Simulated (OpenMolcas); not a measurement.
# CH5Ge (SMILES [CH2][GeH3]) at 6 levels

Wanted: a comparison of 6 runs (UHF/STO-3G, UB3LYP/3-21G, UPBE/6-31G, UB3LYP/6-31G*, UPBE0/def2-SVP, ROMP2/pcseg-1) of CH5Ge. 

Program for the calculation: OpenMolcas 26.06.

11 further runs of the same task are left out: 3 for a known fault of the program, 2 that didn't finish, 6 set aside as unsound or not needed.

### 1 The molecule

CH5Ge: 7 atoms, total charge 0, spin state doublet. As SMILES, `[CH2][GeH3]`. The coordinates come from a PBE0-D4/def2-TZVP relaxation.

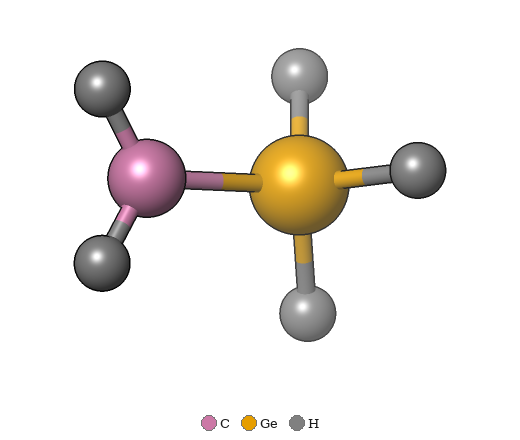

The structure, seen from a chosen angle (carbon pink, germanium amber, hydrogen grey).

### 2 Energy and forces at UHF/STO-3G (run 1)

mol.inp reads:

```
&GATEWAY
 BASLIB=$CurrDir
 COORD
 7
 angstrom
 C       -0.235900      -1.139500       0.109200
 Ge       0.174700       0.724600      -0.092900
 H       -1.173800      -1.561300      -0.234100
 H        0.439600      -1.826300       0.606600
 H       -0.432200       1.260700      -1.400600
 H       -0.409600       1.545200       1.075500
 H        1.698500       0.928700      -0.109300
 BASIS=STO-3G
 GROUP=NoSym

&SEWARD

&SCF
 UHF
 SPIN=2
 THRESHOLDS=1e-10 1e-07 1e-07 1e-05
 PRORBITALS=1 1

&ALASKA
```

The basis set STO-3G is read from a file made from the Basis Set Exchange's data (not shown).

Command:

```console
$ export MOLCAS_MEM=1860
$ pymolcas mol.inp > mol.log
```

The log of the run:

```text
--- Start Module: gateway ---
[...]
--- Stop Module: gateway /rc=_RC_ALL_IS_WELL_ ---
[...]
      Basis functions           28
[...]
--- Start Module: scf ---
[...]
       Convergence after  13 Iterations
[...]
::    Total SCF energy                              -2092.0236736957
[...]
      Total spin, S                                     0.5090366964
[...]
      Total electronic charge=   43.000000
      Total            charge=   -0.000000
[...]
      Dipole Moment (debye):
      Origin of the operator (angstrom)=    0.1122    0.4424   -0.0618
                   X= -5.3761E-03               Y= -3.9476E-02               Z=  5.5576E-03           Total=  4.0227E-02
      Quadrupole Moment (debye*angstrom):
[...]
 *              Molecular gradients               *
 **************************************************
  Irreducible representation: a
 ------------------------------------------------------------------------------------------
                              X                       Y                       Z
 ------------------------------------------------------------------------------------------
  C1               -4.39386481964954E-03   -1.98500153788679E-02    2.23675599673134E-03
  GE2              -3.90928005174773E-03   -2.23140474127472E-02    1.12466214470697E-03
  H3               -3.56625027143576E-03    8.98305582472503E-04   -2.05605147962307E-03
  H4                3.82579828316176E-03   -3.38441544850632E-04    1.79367572560407E-03
  H5               -1.60284407939262E-02    1.41399826982931E-02   -3.31852712864400E-02
  H6               -1.49417683926578E-02    2.20225351360863E-02    2.99608878486115E-02
  H7                3.90138060462561E-02    5.44168091959873E-03    1.25341050404432E-04
 ------------------------------------------------------------------------------------------
[...]
```

Wall time 3.3 s (1 thread of Arm Neoverse N1, shared host); peak memory 0.37 GiB.

### 3 Energy and gradient at UB3LYP/3-21G (run 2)

geom.xyz reads:

```xyz
7

C     -0.235900    -1.139500     0.109200
Ge     0.174700     0.724600    -0.092900
H     -1.173800    -1.561300    -0.234100
H      0.439600    -1.826300     0.606600
H     -0.432200     1.260700    -1.400600
H     -0.409600     1.545200     1.075500
H      1.698500     0.928700    -0.109300
```

mol.inp reads:

```
&GATEWAY
 BasLib
 $CurrDir
 Coord
 geom.xyz
 Basis
 3-21G
 Group
 NoSym

&SEWARD
 GridInput
 Grid=UltraFine
 End of Grid

&SCF
 UHF
 Spin
 2
 KSDFT
 B3LYP
 Thresholds
 1e-10 1e-07 1e-07 1e-05
 PrOrbitals
 1 2

&ALASKA
```

The basis set 3-21G is read from a file made from the Basis Set Exchange's data (not shown).

Command:

```console
$ export MOLCAS_MEM=1860
$ pymolcas mol.inp > mol.log
```

The log of the run:

```text
--- Start Module: gateway ---
[...]
--- Stop Module: gateway /rc=_RC_ALL_IS_WELL_ ---
[...]
      Basis functions           41
[...]
--- Start Module: scf ---
[...]
       Convergence after  12 Iterations
[...]
::    Total KS-DFT energy                           -2107.8056767692
[...]
      Total spin, S                                     0.5019651317
[...]
      Total electronic charge=   43.000000
      Total            charge=   -0.000000
[...]
      Dipole Moment (debye):
      Origin of the operator (angstrom)=    0.1122    0.4424   -0.0618
                   X= -1.2717E-01               Y= -4.9696E-01               Z=  8.7370E-02           Total=  5.2036E-01
      Quadrupole Moment (debye*angstrom):
[...]
 *              Molecular gradients               *
 **************************************************
  Irreducible representation: a
 ------------------------------------------------------------------------------------------
                              X                       Y                       Z
 ------------------------------------------------------------------------------------------
  C1               -7.19400560257544E-04   -8.68871911501756E-04    6.56846202049310E-04
  GE2               7.87817611711539E-04    1.07608240438850E-03   -7.71616103176775E-04
  H3                8.53213764523186E-04    8.15321961191273E-04    2.47669293668817E-04
  H4               -4.20899385917828E-04    1.01567355913090E-03   -3.90762073519957E-04
  H5                8.84717232268795E-04   -4.21730213192362E-04    1.85523827620315E-03
  H6                7.16155953220721E-04   -1.79226369173913E-03   -1.62289061887488E-03
  H7               -2.10160461554576E-03    1.75787891709023E-04    2.55150236504464E-05
 ------------------------------------------------------------------------------------------
[...]
```

It took 24 s on 1 thread of Arm Neoverse N1, shared host; peak memory 0.37 GiB.

### 4 Energy and gradient at UPBE/6-31G (run 3)

mol.input reads:

```
* CH5Ge Kohn-Sham DFT
>>> EXPORT MOLCAS_PRINT=2

&GATEWAY
  BASLIB=$CurrDir
  COORD
  7
  angstrom
  C       -0.235900      -1.139500       0.109200
  Ge       0.174700       0.724600      -0.092900
  H       -1.173800      -1.561300      -0.234100
  H        0.439600      -1.826300       0.606600
  H       -0.432200       1.260700      -1.400600
  H       -0.409600       1.545200       1.075500
  H        1.698500       0.928700      -0.109300
  BASIS=6-31G
  GROUP=NoSym

&SEWARD
  GRIDINPUT
  Grid=UltraFine
  End of Grid

&SCF
  UHF
  SPIN=2
  KSDFT=PBE
  THRESHOLDS=1e-10 1e-07 1e-07 1e-05
  PRORBITALS=1 1

&ALASKA
```

The basis set 6-31G is read from a file made from the Basis Set Exchange's data (not shown).

Command:

```console
$ export MOLCAS_MEM=1860
$ pymolcas mol.input > mol.log
```

The log of the run:

```text
--- Start Module: gateway ---
[...]
--- Stop Module: gateway /rc=_RC_ALL_IS_WELL_ ---
[...]
      Basis functions           46
[...]
--- Start Module: scf ---
[...]
       Convergence after  14 Iterations
[...]
::    Total KS-DFT energy                           -2117.2773080195
[...]
      Total spin, S                                     0.5017109056
[...]
      Total electronic charge=   43.000000
      Total            charge=   -0.000000
[...]
      Dipole Moment (debye):
      Origin of the operator (angstrom)=    0.1122    0.4424   -0.0618
                   X= -1.4300E-01               Y= -5.3982E-01               Z=  9.9679E-02           Total=  5.6727E-01
      Quadrupole Moment (debye*angstrom):
[...]
 *              Molecular gradients               *
 **************************************************
  Irreducible representation: a
 ------------------------------------------------------------------------------------------
                              X                       Y                       Z
 ------------------------------------------------------------------------------------------
  C1               -1.06373118215064E-03   -3.25585847875765E-03    7.30506046573653E-04
  GE2               6.44730278477557E-04    3.65805436690003E-03   -1.96014210566808E-04
  H3                6.36115799961390E-03    1.94274883755119E-03    2.63850544215094E-03
  H4               -5.02279352249024E-03    3.78217165266825E-03   -3.29785345193145E-03
  H5                1.88174240403338E-03   -1.88239115126931E-03    3.68022424398795E-03
  H6                1.58934980087588E-03   -3.45251085421339E-03   -3.42697028573014E-03
  H7               -4.39045577833763E-03   -7.92214372829836E-04   -1.28397784476666E-04
 ------------------------------------------------------------------------------------------
[...]
```

Wall time 28 s (1 thread of Arm Neoverse N1, shared host); peak memory 0.38 GiB.

Runs 4 to 5 aren't shown in full; the table further down has their settings and results.

### 5 A single-point energy at ROMP2/pcseg-1 (Cholesky decomposition) (run 6)

job.inp reads:

```
&GATEWAY
BasLib = $CurrDir
Coord
7
angstrom
C       -0.235900      -1.139500       0.109200
Ge       0.174700       0.724600      -0.092900
H       -1.173800      -1.561300      -0.234100
H        0.439600      -1.826300       0.606600
H       -0.432200       1.260700      -1.400600
H       -0.409600       1.545200       1.075500
H        1.698500       0.928700      -0.109300
Basis = pcseg-1
Group = NoSym
&SEWARD
Medium
&SCF
UHF
Spin = 2
PrOrbitals = 1 2
&RASSCF
FileOrb = $Project.UnaOrb
Spin = 2
Nactel = 1 0 0
Inactive = 21
Ras2 = 1
OutOrbitals = Canonical
OrbListing = Few
&CASPT2
IPEA = 0.0
Frozen = 10
```

The basis set pcseg-1 is read from a file made from the Basis Set Exchange's data (not shown).

Command:

```console
$ export MOLCAS_MEM=1860
$ pymolcas job.inp > job.log
```

The log of the run:

```text
--- Start Module: gateway ---
[...]
--- Stop Module: gateway /rc=_RC_ALL_IS_WELL_ ---
[...]
      Basis functions           66
[...]
       Convergence after  11 Iterations
[...]
::    Total SCF energy                              -2115.7996646165
[...]
      Total spin, S                                     0.5055714254
[...]
--- Start Module: rasscf ---
[...]
      Number of active orbitals                  1
[...]
      Spin quantum number                      0.5
[...]
      Active orbitals                            1
[...]
      Number of CSFs                             1
[...]
      Number of root(s) required                 1
[...]
      Convergence after  7 iterations
[...]
      printout of CI-coefficients larger than  0.05 for root  1
      energy=   -2115.795836
      conf/sym  1     Coeff  Weight
             1  u   1.00000 1.00000
      Natural orbitals and occupation numbers for root  1
      sym 1:   1.000000
      ************************************************************************************************************************
      *                                                    Final results                                                     *
[...]
::    RASSCF root number  1 Total energy:  -2115.79583637
[...]
      Total electronic charge=   43.000000
      Total            charge=   -0.000000
[...]
      Dipole Moment (debye):
      Origin of the operator (angstrom)=    0.1122    0.4424   -0.0618
                   X= -1.0532E-01               Y= -5.0709E-01               Z=  5.6171E-02           Total=  5.2095E-01
      Quadrupole Moment (debye*angstrom):
[...]
--- Stop Module: rasscf /rc=_RC_ALL_IS_WELL_ ---
[...]
--- Start Module: caspt2 ---
[...]
      E2 (Variational):          -0.2376376264
      Total energy:           -2116.0334739979
[...]
      Reference weight:           0.91427
[...]
::    CASPT2 Root  1     Total energy:  -2116.03347400
[...]
```

Wall time 11 s (1 thread of Arm Neoverse N1, shared host); peak memory 0.26 GiB.

### 6 The series

```csv
run,level,integration grid,integral approximation,energy (Eh),dipole moment (D),HOMO energy (eV),LUMO energy (eV),wall time
1,UHF/STO-3G,–,none,-2092.023674,0.04,-8.82,8.46,3.3 s
2,UB3LYP/3-21G,UltraFine,none,-2107.805677,0.52,-6.23,-2.04,24 s
3,UPBE/6-31G,UltraFine,none,-2117.277308,0.57,-5.20,-2.96,28 s
4,UB3LYP/6-31G* (spherical functions),UltraFine,none,-2117.796711,0.60,-6.27,-2.06,40 s
5,UPBE0/def2-SVP,UltraFine,none,-2117.431055,0.53,-6.83,-1.90,47 s
6,ROMP2/pcseg-1 (Cholesky decomposition),–,CD medium,-2116.033474,–,–,–,11 s
```

### 7 Results

| quantity | value |
| --- | --- |
| run 6: total energy | -2116.03347 Eh |

**Reading.** Over runs 1, 2, 3, 4, 5 the dipole moment (its size) runs from 0.04 D (UHF/STO-3G) to 0.60 D (UB3LYP/6-31G*). The two ends differ in method and basis. Totals of different functionals can't be ranked against each other. In run 1 the basis is minimal, so the values are rough. All runs together took 2.6 min, the longest 47 s.
